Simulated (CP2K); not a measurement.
**GFN2-xTB run of C2H5GeN (SMILES C1=[N][GeH2][CH2]1)**

Aim: the energy change on altering one bond length of C2H5GeN at GFN2-xTB, from 2 runs. 

Program for the calculation: CP2K 2026.2.

9 further runs of the same task are left out: 5 that didn't finish, 4 set aside as unsound or not needed.

## Step 1: The molecule

The species is C2H5GeN (9 atoms), meant as a singlet with charge 0. SMILES: `C1=[N][GeH2][CH2]1`. Geometry: relaxed at PBE0-D4/def2-TZVP.

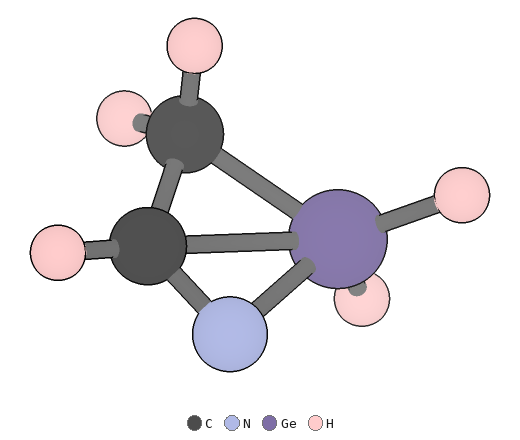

The structure, seen from a chosen angle (carbon dark grey, nitrogen light blue, germanium purple, hydrogen pink).

## Step 2: The energy at GFN2-xTB

Contents of mol.inp:

```
&GLOBAL
  PROJECT mol
  RUN_TYPE ENERGY
  PRINT_LEVEL MEDIUM
&END GLOBAL
&FORCE_EVAL
  METHOD QUICKSTEP
  &DFT
    &QS
      METHOD XTB
      EPS_DEFAULT 1.0E-10
      &XTB
        GFN_TYPE TBLITE
        &TBLITE
          METHOD GFN2
        &END TBLITE
        CHECK_ATOMIC_CHARGES F
      &END XTB
    &END QS
    &POISSON
      PERIODIC NONE
      POISSON_SOLVER ANALYTIC
    &END POISSON
    &SCF
      SCF_GUESS ATOMIC
      EPS_SCF 1.0E-07
      MAX_SCF 150
      ADDED_MOS 8
      &DIAGONALIZATION
        ALGORITHM STANDARD
      &END DIAGONALIZATION
      &MIXING
        METHOD DIRECT_P_MIXING
        ALPHA 0.4
      &END MIXING
      &SMEAR ON
        METHOD FERMI_DIRAC
        ELECTRONIC_TEMPERATURE [K] 300
      &END SMEAR
    &END SCF
    &PRINT
      &MOMENTS
        PERIODIC F
        REFERENCE COM
        MAX_MOMENT 1
      &END MOMENTS
      &MO ON
        ENERGIES T
        OCCUPATION_NUMBERS T
        NDIGITS 6
        &EACH
          QS_SCF 0
        &END EACH
        ADD_LAST NUMERIC
      &END MO
      &HIRSHFELD OFF
      &END HIRSHFELD
    &END PRINT
  &END DFT
  &SUBSYS
    &CELL
      ABC 11.5 11.2 11.6
      PERIODIC NONE
    &END CELL
    &COORD
      C      5.535450     4.545500     4.838250
      N      6.758150     4.912700     4.771850
      Ge     6.626150     5.655800     6.526350
      C      4.836850     4.898100     6.131850
      H      5.046650     4.015700     4.009950
      H      6.778750     7.184300     6.597450
      H      7.498250     4.968200     7.590050
      H      4.001750     5.592600     6.020350
      H      4.506650     4.037500     6.717050
    &END COORD
  &END SUBSYS
&END FORCE_EVAL
```

Run with:

```
$ OMP_NUM_THREADS=1 cp2k.psmp -i mol.inp -o mol.out
```

Output:

```text
CP2K| version string:                                       CP2K version 2026.2
 CP2K| Input file name                                                   mol.inp

 GLOBAL| Basis set file name                                           BASIS_SET
 GLOBAL| Potential file name                                           POTENTIAL
 GLOBAL| Coordinate file name                                      __STD_INPUT__
 GLOBAL| Method name                                                        CP2K
 GLOBAL| Project name                                                        mol
 GLOBAL| Run type                                                         ENERGY
 GLOBAL| FFT library                                                       FFTW3
 GLOBAL| Diagonalization library                                       ScaLAPACK
 GLOBAL| Global print level                                               MEDIUM
 GLOBAL| Total number of message passing processes                             1
 GLOBAL| Number of threads for this process                                    1
 GLOBAL| CPU model name                                                  UNKNOWN

 CELL| Volume [angstrom^3]:                                          1494.080000
 CELL| Vector a [angstrom]:      11.500     0.000     0.000   |a| =    11.500000
 CELL| Vector b [angstrom]:       0.000    11.200     0.000   |b| =    11.200000
 CELL| Vector c [angstrom]:       0.000     0.000    11.600   |c| =    11.600000
 CELL| Angle (b,c), alpha [degree]:                                    90.000000
 CELL| Angle (a,c), beta  [degree]:                                    90.000000
 CELL| Angle (a,b), gamma [degree]:                                    90.000000
 CELL| Numerically orthorhombic:                                             YES
 CELL| Periodicity                                                          NONE

 GENERATE|  Preliminary Number of Bonds generated:                             0
 GENERATE|  Achieved consistency in connectivity generation.

                  #####   #####        #     #   #     #       #
                 #     # #     #      #    ##### #     #   # #####  ####
                 #     # #           #       #   ###   #       #   #    #
                 #     #  #####     #        #   #  #  #   #   #   ######
                 #   # #       #   #         #   #   # #   #   #   #
                 #    #  #     #  #          #   #  #  # # #   #    #   #
                  #### #  #####  #           #   ###   ##  #   #     ###

                                   GFN2-xTB
                                 Version 0.0

 xTB| Parameter file                                             xTB1_parameters
 xTB| Basis expansion STO-NG                                                   6
 xTB| Basis expansion STO-NG for Hydrogen                                      4
 xTB| Repulsive pair potential accuracy                               0.1000E-09
 xTB| Repulsive enhancement factor                                      0.000000
 xTB| Halogen interaction potential                                            T
 xTB| Halogen interaction potential cutoff radius                         20.000
 xTB| Nonbonded interactions                                                   F
 xTB| vdW potential type:                                              DFTD3(BJ)
 xTB| D3 Dispersion: Parameter                                         dftd3.dat
 xTB| Huckel constants ks kp kd                        1.850     2.250     2.000
 xTB| Huckel constants ksp k2sh                                  2.080     2.850
 xTB| Mataga-Nishimoto exponent                                            2.000
 xTB| Repulsion potential exponent                                         1.500
 xTB| Coordination number scaling kcn(s) kcn(p) kc     0.006    -0.003    -0.005
 xTB| Electronegativity scaling                                           -0.007
 xTB| Halogen potential scaling kxr kx2                          1.300     0.440
 xTB| SCC mixer:                                                       AUTO
 xTB| tblite accuracy:                                                 1.000E+00
 xTB| tblite SCC mixer damping:                                            0.400
 xTB| tblite SCC mixer iterations:                                           250
 xTB| tblite SCC mixer memory:                                               250
 xTB| tblite SCC mixer solver:                                         GVD
 xTB| tblite SCC mixer omega0:                                         1.000E-02
 xTB| tblite SCC mixer min weight:                                     1.000E+00
 xTB| tblite SCC mixer max weight:                                     1.000E+05
 xTB| tblite SCC mixer weight factor:                                  1.000E-02

 ATOMIC KIND INFORMATION

  1. Atomic kind: C                                     Number of atoms:       2

     Orbital Basis Set                                                 C _STO-4G

       Number of orbital shell sets:                                           2
       Number of orbital shells:                                               2
       Number of primitive Cartesian functions:                                8
       Number of Cartesian basis functions:                                    4
       Number of spherical basis functions:                                    4
       Norm type:                                                              3

     AE Potential information for                                         Carbon
       Gaussian exponent of the core charge distribution:               3.373250
       Electronic configuration (s p d ...):                       2   2   0   0

[... 102 lines left out ...]
 POISSON| Solver                                                        ANALYTIC
 POISSON| Periodicity                                                       NONE

 Extrapolation method: initial_guess

 Number of electrons:                                                         22
 Number of occupied orbitals:                                                 11
 Number of molecular orbitals:                                                26

 Number of orbital functions:                                                 26
 Number of independent orbital functions:                                     26

 SCF WAVEFUNCTION OPTIMIZATION

  Step     Update method      Time    Convergence         Total energy    Change
  ------------------------------------------------------------------------------
     1 TBLite/Diag 0.40E+00    0.0     1.20698173        -9.6761276452 -9.68E+00
     2 TBLite/Diag 0.40E+00    0.0     1.53084932        -9.9726921432 -2.97E-01
     3 TBLite/Diag 0.40E+00    0.0     1.16488403       -11.5398831269 -1.57E+00
     4 TBLite/Diag 0.40E+00    0.0     0.17950096       -11.5933253605 -5.34E-02
     5 TBLite/Diag 0.40E+00    0.0     0.01044790       -11.5958648596 -2.54E-03
     6 TBLite/Diag 0.40E+00    0.0     0.00469825       -11.5968619168 -9.97E-04
     7 TBLite/Diag 0.40E+00    0.0     0.08849008       -11.6020680858 -5.21E-03
     8 TBLite/Diag 0.40E+00    0.0     0.04113733       -11.6030325211 -9.64E-04
     9 TBLite/Diag 0.40E+00    0.0     0.02474431       -11.6038917168 -8.59E-04
    10 TBLite/Diag 0.40E+00    0.0     0.00099727       -11.6038913614  3.55E-07
    11 TBLite/Diag 0.40E+00    0.0     0.00062198       -11.6038919147 -5.53E-07
    12 TBLite/Diag 0.40E+00    0.0     0.00024539       -11.6038919013  1.34E-08
    13 TBLite/Diag 0.40E+00    0.0     0.00012330       -11.6038919282 -2.70E-08
    14 TBLite/Diag 0.40E+00    0.0     0.00003445       -11.6038919306 -2.38E-09
    15 TBLite/Diag 0.40E+00    0.0     0.00000269       -11.6038919306 -1.53E-11
    16 TBLite/Diag 0.40E+00    0.0     0.00000110       -11.6038919306 -5.60E-13
    17 TBLite/Diag 0.40E+00    0.0     0.00000036       -11.6038919306 -1.81E-13
    18 TBLite/Diag 0.40E+00    0.0     0.00000001       -11.6038919306  7.11E-15

  *** SCF run converged in    18 steps ***

  Core Hamiltonian energy:                                    -11.74360656340377
  Repulsive potential energy:                                   0.12305334556089
  Electrostatic energy:                                         0.02130611977352
  Self-consistent dispersion energy:                           -0.00464699216834
  Non-self consistent dispersion energy:                        0.00000215959208
  Correction for halogen bonding:                               0.00000000000000
  Electronic entropic energy:                                  -0.00000000000000
  Fermi energy:                                                -0.28380660379024

  Total energy:                                               -11.60389193064563
  Total energy (extrapolated to T->0):                        -11.60389193064563

 MULLIKEN POPULATION ANALYSIS

  # Atom   Element   Kind        Atomic population                    Net charge
       1     C          1                 3.901821                      0.098179
       4     C          1                 4.119123                     -0.119123
       2     N          2                 5.287229                     -0.287229
[... 5 lines of this table left out ...]
       9     H          4                 0.956014                      0.043986
 # Total charge                          22.000000                      0.000000

 TB_DIPOLE| Dipole type                                             non-periodic
 TB_DIPOLE| Ref. Point [Bohr]      11.89964660      10.11066656      11.49521127
 TB_DIPOLE| Moment [a.u.]          -0.34497277       0.14524711       0.57412873
 TB_DIPOLE| Moment [Debye]         -0.87683324       0.36918130       1.45928954
 TB_DIPOLE| Derivative [a.u.]       0.00000000       0.00000000       0.00000000

 MO| EIGENVALUES AND OCCUPATION NUMBERS
 MO|
 MO|  Index      Eigenvalue [a.u.]        Eigenvalue [eV]             Occupation
 MO|      1              -0.663840             -18.063994               2.000000
 MO|      2              -0.614424             -16.719329               2.000000
 MO|      3              -0.597745             -16.265456               2.000000
[... 22 lines of this table left out ...]
 MO|     26               1.056279              28.742811               0.000000
 MO| Sum:                                                              22.000000
 MO| E(Fermi):           -0.283807 a.u.         -7.722770 eV
 MO| Band gap:            0.121239 a.u.          3.299093 eV

 ENERGY| Total FORCE_EVAL ( QS ) energy [hartree]            -11.603891930645633

 MEMORY| Estimated peak process memory [MiB]                                 139

 -------------------------------------------------------------------------------
 ----                             MULTIGRID INFO                            ----
 -------------------------------------------------------------------------------
 total grid count     :           930              cutoff [a.u.]            1.00

 -------------------------------------------------------------------------------
 -                                                                             -
 -                                T I M I N G                                  -
 -                                                                             -
 -------------------------------------------------------------------------------
 SUBROUTINE                       CALLS  ASD         SELF TIME        TOTAL TIME
                                MAXIMUM       AVERAGE  MAXIMUM  AVERAGE  MAXIMUM
 CP2K                                 1  1.0    0.002    0.002    0.032    0.032
 qs_energies                          1  2.0    0.000    0.000    0.026    0.026
 scf_env_do_scf                       1  3.0    0.000    0.000    0.023    0.023
 scf_env_do_scf_inner_loop           18  4.0    0.003    0.003    0.023    0.023
 qs_scf_new_mos                      18  5.0    0.000    0.000    0.015    0.015
 calculate_dm_sparse                 19  6.0    0.000    0.000    0.009    0.009
 cp_dbcsr_plus_fm_fm_t               19  7.0    0.000    0.000    0.009    0.009
 dbcsr_multiply_generic              19  8.0    0.000    0.000    0.006    0.006
 qs_ks_update_qs_env                 18  5.0    0.000    0.000    0.004    0.004
 rebuild_ks_matrix                   18  6.0    0.000    0.000    0.004    0.004
 build_tblite_ks_matrix              18  7.0    0.003    0.003    0.004    0.004
 copy_dbcsr_to_fm                    37  6.4    0.000    0.000    0.003    0.003
 make_m2s                            38  9.0    0.000    0.000    0.003    0.003
 dbcsr_complete_redistribute         75  8.2    0.002    0.002    0.003    0.003
 qs_diis_b_step                      17  6.0    0.000    0.000    0.003    0.003
 -------------------------------------------------------------------------------

 -------------------------------------------------------------------------------
```

Wall time 0.22 s (1 thread of Arm Neoverse V2, shared host).

(Part 1 of 2 ends here.)
